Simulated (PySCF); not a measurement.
**C5H9N: NMR shifts and electronic excitations**

Aim: predict the NMR shifts and electronic excitations of C5H9N (`CC1=CCNC1`).

Computed with PySCF 2.14.0, with density-fitted response routines of our own, on a single molecule in the gas phase. Atoms count from 0, in the outputs and in this text.

### Step 1. The starting structure

15 atoms, charge 0, multiplicity 1; geometry from: GFN2-xTB, normal-mode sample at 1000 K. It lies 2.16 eV above the xTB minimum.

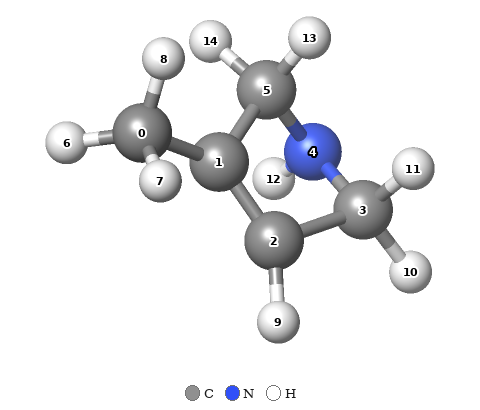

As it starts; carbon grey, nitrogen blue, hydrogen white, atoms numbered.

### Step 2. Shielding tensors: PBE0/pcSseg-1

The job: settings as JSON, then the geometry in Å.

```
{"job": {"kind": "nmr", "xc": "PBE0", "basis": "pcSseg-1"}, "charge": 0, "multiplicity": 1}
C      2.132132    -0.144652    -0.069897
C      0.586084    -0.160550    -0.050000
C     -0.261838    -0.669155    -0.964832
C     -1.703652     0.095570    -0.600717
N     -1.588541     0.177102     0.799079
C     -0.224272     0.794605     0.812383
H      2.599533    -0.899836     0.632337
H      2.311133    -0.370875    -1.118453
H      2.373104     0.928844     0.125719
H     -0.443552    -1.512463    -1.749471
H     -2.791610    -0.413084    -0.938648
H     -1.568206     1.109613    -1.166998
H     -1.733385    -0.573116     1.343006
H     -0.133284     1.825754     0.538550
H      0.182043     0.822985     1.887692
```

Level: GIAO PBE0/pcSseg-1 NMR shielding, non-relativistic, gas phase.

On the command line:

```bash
$ OMP_NUM_THREADS=1 python probes_run.py task.json out
```

One launch serves the whole session: the jobs run in the order shown.

The log of the run:

```text
coarse grid: 12072 points
cycle   1  E = -250.1781531136  dE =  5.542e-01  |g| = 3.671e-01  |ddm| = 3.371e+00
cycle   2  E = -250.1738699900  dE =  4.283e-03  |g| = 4.094e-01  |ddm| = 8.262e-01
cycle   3  E = -250.2137045812  dE = -3.983e-02  |g| = 4.097e-02  |ddm| = 4.475e-01
cycle   4  E = -250.2139548868  dE = -2.503e-04  |g| = 1.884e-02  |ddm| = 4.388e-02
cycle   5  E = -250.2140305917  dE = -7.570e-05  |g| = 5.432e-03  |ddm| = 2.126e-02
cycle   6  E = -250.2140371561  dE = -6.564e-06  |g| = 1.322e-03  |ddm| = 6.773e-03
final grid: 115384 points
cycle   7  E = -250.2503150639  dE = -2.317e-05  |g| = 6.660e-03  |ddm| = 2.331e-02
cycle   8  E = -250.2503076289  dE =  7.435e-06  |g| = 8.598e-03  |ddm| = 1.477e-02
cycle   9  E = -250.2503264310  dE = -1.880e-05  |g| = 1.380e-03  |ddm| = 9.082e-03
cycle  10  E = -250.2503269046  dE = -4.735e-07  |g| = 2.497e-04  |ddm| = 1.375e-03
cycle  11  E = -250.2503269186  dE = -1.406e-08  |g| = 6.857e-05  |ddm| = 2.709e-04
cycle  12  E = -250.2503269197  dE = -1.027e-09  |g| = 2.281e-05  |ddm| = 7.803e-05
cycle  13  E = -250.2503269198  dE = -1.309e-10  |g| = 3.390e-06  |ddm| = 2.234e-05
converged SCF energy = -250.2503269198

GIAO shielding tensors (ppm)
atom      isotropic    diamagn.    paramagn.     s11        s22        s33       span
  0 C      164.843     248.026     -83.183    147.873    167.585    179.072     31.199
  1 C       37.304     259.863    -222.560    -70.292     33.534    148.670    218.962
  2 C       18.884     254.729    -235.845    -78.713     -0.164    135.530    214.243
  3 C      105.198     249.583    -144.386     76.086    109.706    129.800     53.714
  4 N      187.961     322.946    -134.985    137.926    207.576    218.381     80.455
  5 C      122.186     247.266    -125.080     88.846    114.054    163.658     74.812
  6 H       28.341      27.253       1.088     24.827     25.955     34.241      9.414
  7 H       28.393      29.025      -0.632     22.350     28.909     33.919     11.569
  8 H       29.418      28.570       0.849     24.867     28.901     34.488      9.621
  9 H       22.139      29.957      -7.818     18.758     23.228     24.431      5.673
 10 H       25.127      26.382      -1.255     21.487     23.130     30.765      9.278
 11 H       26.874      28.459      -1.586     24.353     24.793     31.476      7.123
 12 H       31.845      37.392      -5.547     25.808     29.917     39.809     14.000
 13 H       28.512      30.936      -2.424     25.499     27.662     32.375      6.875
 14 H       27.278      29.547      -2.269     23.239     26.421     32.175      8.936
```

Run time: 61 s. Hardware: 1 thread, shared host.

Shifts follow as δ = σ(reference) − σ, with reference shieldings (ppm) from runs at the same level and on the same kind of geometry: 1H TMS 31.72, 13C TMS 186.9, 15N NH3 267.7. The references are single molecules in the gas phase, so shifts against H2O, NH3 or PH3 are not on the usual liquid scales. Each atom is listed at this fixed geometry, with no averaging over motion; a spectrum would average atoms that exchange fast.

```csv
atoms,environment,σ (ppm),δ (ppm)
C2,alkene CH,18.9,168.0
C1,fully substituted alkene carbon,37.3,149.6
C3,allylic sp3 CH2 bonded to N,105.2,81.7
C5,allylic sp3 CH2 bonded to N,122.2,64.7
C0,allylic methyl carbon,164.8,22.1
H9,hydrogen on an alkene CH,22.14,9.58
H10,hydrogen on an allylic sp3 CH2 bonded to N,25.13,6.59
H11,hydrogen on an allylic sp3 CH2 bonded to N,26.87,4.84
H14,hydrogen on an allylic sp3 CH2 bonded to N,27.28,4.44
H6,hydrogen on an allylic methyl carbon,28.34,3.38
H7,hydrogen on an allylic methyl carbon,28.39,3.32
H13,hydrogen on an allylic sp3 CH2 bonded to N,28.51,3.20
H8,hydrogen on an allylic methyl carbon,29.42,2.30
H12,hydrogen on an amine nitrogen,31.84,-0.13
N4,amine nitrogen,188.0,79.8
```

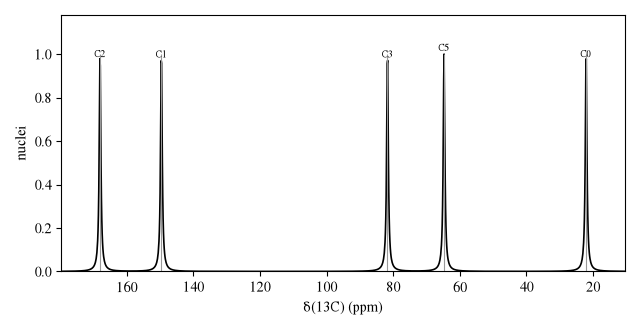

13C lines at the computed shifts, without couplings. Lines are broadened to a width of 0.58 ppm (Lorentzian).

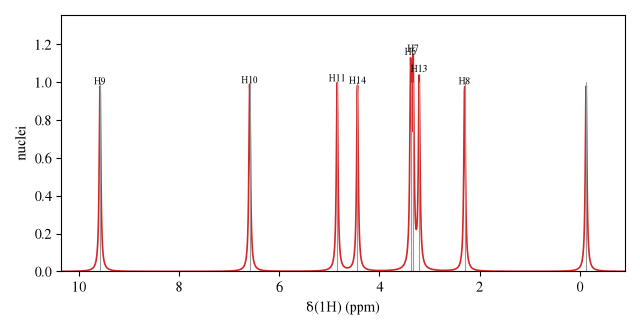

1H lines at the computed shifts, without couplings. Lines are broadened to a width of 0.04 ppm (Lorentzian).

Charges from the same density, by scheme (e):

```csv
atoms,Mulliken,IAO,Hirshfeld,ESP fit
C0,-0.20,-0.41,-0.11,-0.61
C1,-0.30,-0.02,-0.01,0.23
C2,-0.17,-0.22,-0.08,-0.39
C3,-0.14,-0.11,-0.02,0.12
N4,-0.36,-0.43,-0.19,-0.83
C5,-0.02,-0.16,-0.03,0.01
```

Mulliken charges:

C0 -0.20; C1 -0.30; C2 -0.17; C3 -0.14; N4 -0.36; C5 -0.02; H6 0.15; H7 0.13; H8 0.12; H9 0.12; H10 0.13; H11 0.14; H12 0.14; H13 0.13; H14 0.12

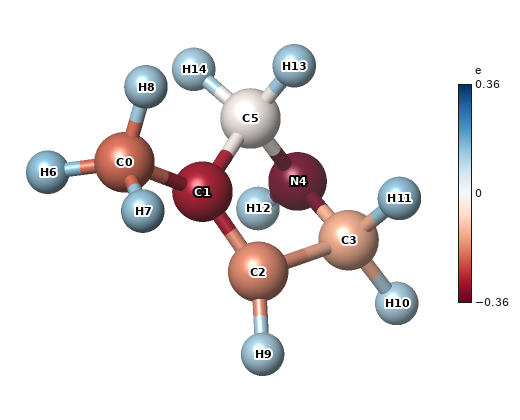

Mulliken charges, as colours on the atoms.

Mayer bond orders: C0–C1 1.02, C1–C2 1.85, C2–C3 0.95, C3–N4 1.03, N4–C5 1.02, C5–C1 0.98.

Ring of atoms C1, C2, C3, N4, C5: NICS(0) -2.9, NICS(1) -4.7, NICS(1)zz -4.9 ppm.

Orbitals, density, ELF and potential are computed afterwards from the orbital file.

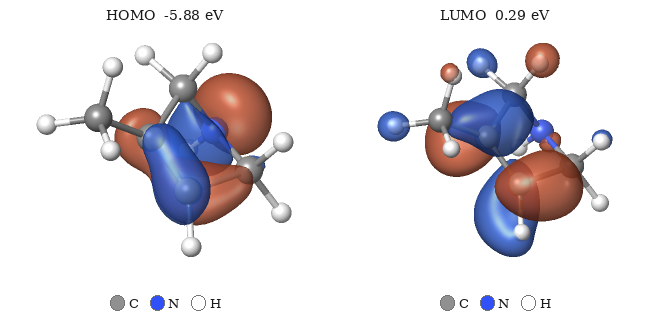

PBE0/pcSseg-1 orbitals near the gap, drawn at the value that encloses 70 % of each; the two colours are the two signs.

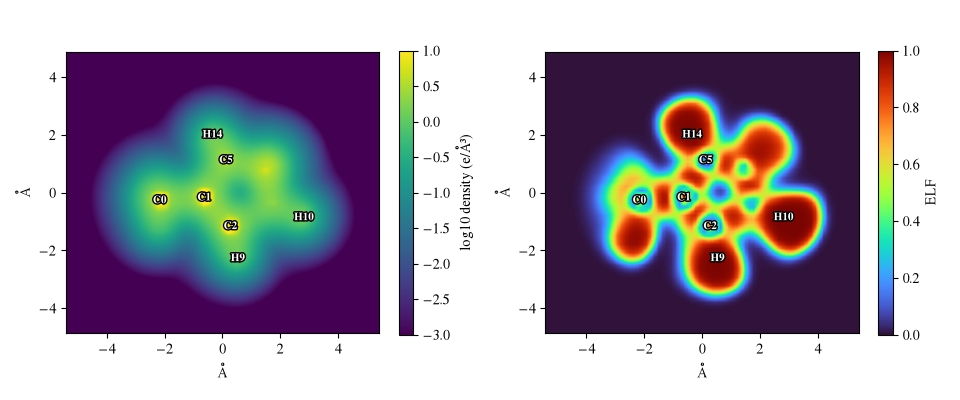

Density (left) and ELF (right) in a plane through or near 7 of the atoms.

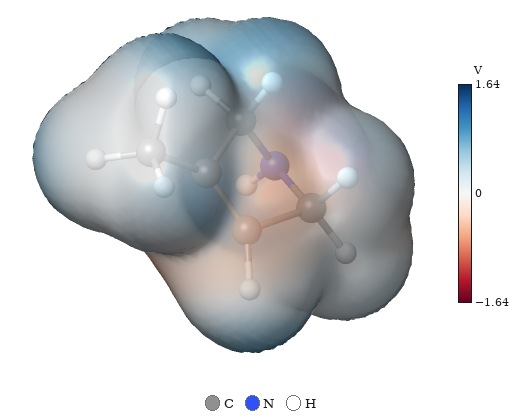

Electrostatic potential on the surface of density 0.002 e/bohr³; red is low, blue high. It runs from -1.64 V near N4 to 1.18 V near H12.

### Step 3. TDDFT and polarisability: CAM-B3LYP/def2-SVPD

Settings changed since step 2:

```diff
@@ -1,2 +1,2 @@
-{"job": {"kind": "nmr", "xc": "PBE0", "basis": "pcSseg-1"}, "charge": 0, "multiplicity": 1}
+{"job": {"kind": "uv", "xc": "CAM-B3LYP", "basis": "def2-SVPD", "nstates": 5, "ntriplets": 2}, "charge": 0, "multiplicity": 1}
 C      2.132132    -0.144652    -0.069897
```

Method: TDDFT CAM-B3LYP/def2-SVPD, vertical, gas phase, core orbitals frozen in the response.

The log of the run:

```text
coarse grid: 12072 points
cycle   1  E = -250.1959714851  dE =  6.460e-01  |g| = 3.279e-01  |ddm| = 6.232e+00
cycle   2  E = -250.2074227687  dE = -1.145e-02  |g| = 2.930e-01  |ddm| = 2.401e+00
cycle   3  E = -250.2258556697  dE = -1.843e-02  |g| = 4.436e-02  |ddm| = 1.104e+00
cycle   4  E = -250.2262469150  dE = -3.912e-04  |g| = 1.792e-02  |ddm| = 1.846e-01
cycle   5  E = -250.2263243422  dE = -7.743e-05  |g| = 5.197e-03  |ddm| = 4.253e-02
cycle   6  E = -250.2263311394  dE = -6.797e-06  |g| = 1.513e-03  |ddm| = 2.329e-02
final grid: 115384 points
cycle   7  E = -250.2756451854  dE = -2.740e-05  |g| = 3.169e-03  |ddm| = 9.390e-02
cycle   8  E = -250.2756440402  dE =  1.145e-06  |g| = 3.898e-03  |ddm| = 1.664e-02
cycle   9  E = -250.2756477738  dE = -3.734e-06  |g| = 3.799e-04  |ddm| = 7.610e-03
cycle  10  E = -250.2756478054  dE = -3.160e-08  |g| = 1.736e-04  |ddm| = 1.183e-03
cycle  11  E = -250.2756478130  dE = -7.597e-09  |g| = 2.705e-05  |ddm| = 4.520e-04
cycle  12  E = -250.2756478132  dE = -1.954e-10  |g| = 1.014e-05  |ddm| = 1.207e-04
converged SCF energy = -250.2756478132

Static polarisability (au): isotropic 70.715, principal 56.059 69.246 86.840

Singlet excitations
state   eV       nm        f      main configurations
  1   5.1173    242.3   0.01033   H->L 0.72, H->L+1 0.19
  2   5.7658    215.0   0.01354   H->L+1 0.61, H->L+2 0.18, H->L 0.09
  3   6.3904    194.0   0.00347   H->L+2 0.51, H->L 0.14, H-1->L 0.13
  4   6.6454    186.6   0.01904   H->L+4 0.76, H->L+2 0.13
  5   6.7187    184.5   0.18520   H-1->L 0.63, H-1->L+1 0.18

Triplet excitations (Tamm-Dancoff, eV): 3.6637 5.3008
```

It took 71 s on 1 thread, shared host.

Frontier orbitals and where they lie:

```csv
orbital,eV,atoms
HOMO−3,-10.73,"C3 28 %, C5 20 %, H10 18 %"
HOMO−2,-10.23,"C3 18 %, C1 15 %, C2 14 %"
HOMO−1,-8.49,"C2 27 %, C1 24 %, N4 12 %"
HOMO,-7.35,"N4 46 %, C2 21 %, C1 11 %"
LUMO,1.24,"C1 24 %, C2 23 %, C0 14 %"
LUMO+1,1.43,"C2 14 %, C5 11 %, C0 10 %"
LUMO+2,1.90,"C3 18 %, C0 15 %, H10 15 %"
```

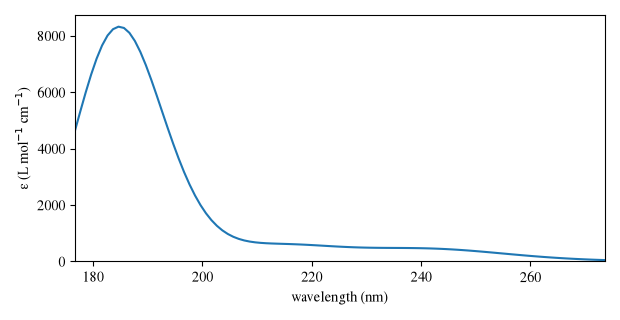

Absorption spectrum: each of the 5 states is a Gaussian band of 0.4 eV half-width at 1/e. Beyond the last state computed it falls off for lack of states.

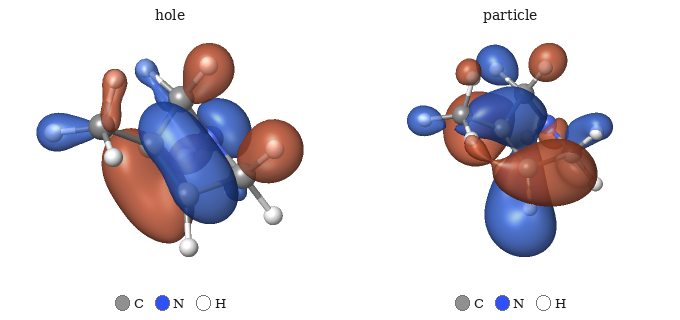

Leading natural transition orbitals of singlet state 5: the electron leaves the hole (left) for the particle orbital (right).

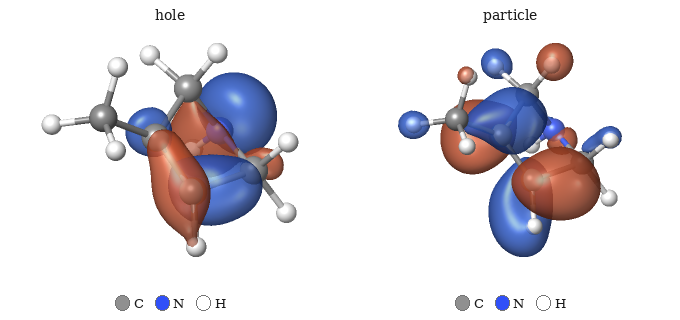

Leading natural transition orbitals of singlet state 1: the electron leaves the hole (left) for the particle orbital (right).

Further results of this job:

```csv
property,computed
dipole moment (D),1.04
polarisability (Å³),10.48
HOMO–LUMO gap (eV),8.59
−ε(HOMO) (eV),7.35
```

### Step 4. Outcome

```
                                quantity                                                      value
  13C shifts against TMS (PBE0/pcSseg-1)                         168.0, 149.6, 81.7, 64.7, 22.1 ppm
   1H shifts against TMS (PBE0/pcSseg-1)  9.58, 6.59, 4.84, 4.44, 3.38, 3.32, 3.20, 2.30, -0.13 ppm
  15N shifts against NH3 (PBE0/pcSseg-1)                                                   79.8 ppm
   surface potential, least and greatest                                         -1.64 V and 1.18 V
    lowest singlet (CAM-B3LYP/def2-SVPD)                                5.12 eV (242 nm), f = 0.010
brightest single state of those computed                                state 5, 6.72 eV, f = 0.185
                          lowest triplet                                                    3.66 eV
```

What this shows: Shifts at one fixed geometry are not the observed spectrum, which averages over the motion. The lowest singlet, at 5.12 eV, is HOMO→LUMO 0.72, HOMO→LUMO+1 0.19 and is weak; of the 5 states computed, the strongest absorption comes from state 5 at 6.72 eV (the last computed, so partners may be missing). The lowest triplet lies 1.45 eV below the lowest singlet (triplets in Tamm-Dancoff, singlets in full TDDFT).
